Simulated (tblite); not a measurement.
**GFN1-xTB run of CH5AlBF (SMILES FC[BH][AlH2])**

Aim: the energy change on altering one bond length of CH5AlBF at GFN1-xTB, from 2 runs. 

The results are computed with tblite 0.8.0.

32 further runs of the same task are left out: 32 set aside as unsound or not needed.

**1. The molecule**

CH5AlBF has 9 atoms, charge 0, and is taken as a singlet. As SMILES, `FC[BH][AlH2]`. The shape comes from GFN2-xTB, which is rough for such elements, and wasn't checked as a minimum. This is one conformer, not always the lowest.

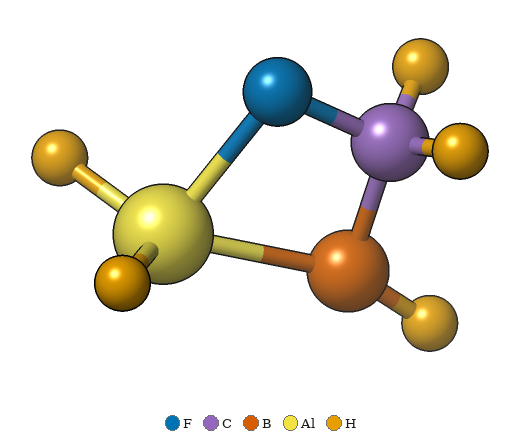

The structure, seen from a chosen angle (fluorine blue, carbon purple, boron orange, aluminium yellow, hydrogen amber).

**2. Energy and forces at GFN1-xTB**

run.py reads:

```python
import json
import numpy as np
from ase import Atoms
from tblite.ase import TBLite
from ase.units import kcal, mol as mol_
from ase.units import Debye

atoms = Atoms(
    symbols=["F", "C", "B", "Al", "H", "H", "H", "H", "H"],
    positions=[
        [-1.141370, 0.380750, -0.390220],
        [0.203640, 0.880200, -0.642070],
        [1.188010, -0.071810, 0.148390],
        [-0.563730, -1.121790, 0.790300],
        [0.299010, 0.871810, -1.730120],
        [0.176300, 1.919420, -0.307250],
        [2.322840, 0.207720, 0.037560],
        [-1.156570, -2.331880, -0.007800],
        [-1.328120, -0.734430, 2.101210],
    ],
)
start = atoms.get_positions()

atoms.calc = TBLite(
    method="GFN1-xTB",
    charge=0,
    accuracy=0.1,
    spin_polarization=1.0,
    verbosity=0,
)
print(f"Potential energy: {atoms.get_potential_energy() / (kcal / mol_):.6f} kcal/mol")
print(f"Dipole: {np.linalg.norm(atoms.get_dipole_moment()) / Debye:.4f} D")
for a, q in zip(atoms, atoms.get_charges()):
    print(f"{a.symbol}{a.index + 1} {q:+.4f}")
print("Forces (eV/angstrom):")
for a, F in zip(atoms, atoms.get_forces()):
    print(f"{a.symbol:<2} {F[0]:11.6f} {F[1]:11.6f} {F[2]:11.6f}")
json.dump(dict(energy=atoms.get_potential_energy(), forces=atoms.get_forces().tolist(), dipole=atoms.get_dipole_moment().tolist(), charges=atoms.get_charges().tolist(),
               symbols=atoms.get_chemical_symbols(), start=start.tolist(), final=atoms.positions.tolist()), open("results.json", "w"))
```

Run with:

```sh
python run.py
```

Output:

```text
Potential energy: -7907.431074 kcal/mol
Dipole: 3.5516 D
F1 -0.2165
C2 +0.1141
B3 +0.0536
Al4 +0.2984
H5 +0.0533
H6 +0.0536
H7 -0.0656
H8 -0.1452
H9 -0.1457
Forces (eV/angstrom):
F     0.338455    0.133509   -0.070156
C     0.082916    0.298648   -0.223172
B    -1.511094   -0.673273    0.376926
Al    0.417770   -0.098343    0.108756
H    -0.039971    0.002245   -0.091114
H    -0.048581    0.088994    0.019481
H     0.570327    0.187145   -0.090667
H     0.092152    0.065466    0.027793
H     0.098026   -0.004392   -0.057848
```

Wall time 0.18 s (1 thread of Intel Xeon at 2.70GHz, shared host).

**3. The distorted shape, same level**

xtb_job.py reads:

```python
"""GFN1-xTB energy and gradient with ASE"""
import json
import numpy as np
from ase import Atoms
from ase.units import Bohr
from tblite.ase import TBLite
from ase.units import kcal, mol as mol_
from ase.units import Debye

mol = Atoms(["F", "C", "B", "Al", "H", "H", "H", "H", "H"], positions=Bohr * np.array([
    [-2.210938, 0.724270, -0.120631],
    [0.330763, 1.668093, -0.596558],
    [2.190952, -0.130945, 0.897195],
    [-1.119357, -2.115119, 2.110229],
    [0.565047, 1.647482, -3.269453],
    [0.279097, 3.631935, 0.036160],
    [4.335470, 0.397290, 0.687756],
    [-2.239662, -4.401858, 0.602038],
    [-2.563844, -1.383115, 4.587490],
]))
start = mol.get_positions()

mol.calc = TBLite(method="GFN1-xTB", charge=0, accuracy=0.1, spin_polarization=1.0)
print(f"Energy: {mol.get_potential_energy() / (kcal / mol_):.6f} kcal/mol")
print(f"Dipole: {np.linalg.norm(mol.get_dipole_moment()) / Debye:.4f} D")
print("Charges:", np.round(mol.get_charges(), 4))
print("Forces (eV/angstrom):")
for a, F in zip(mol, mol.get_forces()):
    print(f"{a.symbol:<2} {F[0]:11.6f} {F[1]:11.6f} {F[2]:11.6f}")
json.dump(dict(energy=mol.get_potential_energy(), forces=mol.get_forces().tolist(), dipole=mol.get_dipole_moment().tolist(), charges=mol.get_charges().tolist(),
               symbols=mol.get_chemical_symbols(), start=start.tolist(), final=mol.positions.tolist()), open("results.json", "w"))
```

Run with:

```sh
python xtb_job.py
```

Output:

```text
------------------------------------------------------------
  cycle        total energy    energy error   density error
------------------------------------------------------------
      1     -12.52306076997  -1.2582874E+01   3.1360332E-01
      2     -12.56524351752  -4.2182748E-02   1.8895102E-01
      3     -12.56631208122  -1.0685637E-03   3.9605872E-02
      4     -12.56711707694  -8.0499572E-04   8.8889502E-03
      5     -12.56718595184  -6.8874900E-05   7.3112859E-04
      6     -12.56718723595  -1.2841119E-06   1.9527266E-04
      7     -12.56718730366  -6.7707528E-08   3.3544494E-05
      8     -12.56718730518  -1.5246169E-09   3.9755737E-06
      9     -12.56718730520  -1.2610357E-11   1.7202840E-06
------------------------------------------------------------

 total:                                   0.005 sec
Energy: -7886.029094 kcal/mol
Dipole: 3.3332 D
Charges: [-0.2109  0.132   0.0539  0.2937  0.034   0.0525 -0.0657 -0.1434 -0.146 ]
Forces (eV/angstrom):
F     0.660315    0.297341   -0.330394
C     0.221122   -0.033476   -3.806823
B    -1.541583   -0.603853    0.149016
Al    0.414826   -0.088516    0.122428
H    -0.470845    0.096023    4.269516
H    -0.054051    0.066893   -0.271236
H     0.565331    0.188237   -0.089646
H     0.105229    0.076494    0.026885
H     0.099657    0.000856   -0.069746
```

Wall time 0.19 s (1 thread of Intel Xeon at 2.70GHz, shared host).

**4. Results**

At GFN1-xTB:

| quantity | value |
| --- | --- |
| first shape: total energy | -12.60129 Eh |
| first shape: dipole moment | 3.55 D |
| first shape: largest force on an atom | 1.697 eV/Å |
| distorted shape: total energy | -12.56719 Eh |
| distorted shape: dipole moment | 3.33 D |
| distorted shape: largest force on an atom | 4.296 eV/Å |
| energy change with the C2–H5 bond stretched from 1.092 to 1.420 Å | 0.928 eV |

With the C2–H5 bond stretched from 1.092 to 1.420 Å the energy rises by 0.93 eV (89.5 kJ/mol). The first shape isn't relaxed at this level, so the change isn't measured from a minimum. The largest force (first shape) is 1.70 eV/Å: the shape isn't a stationary point for this species at this level. Mulliken charges (distorted shape) run from -0.21 on F1 to +0.29 on Al4.
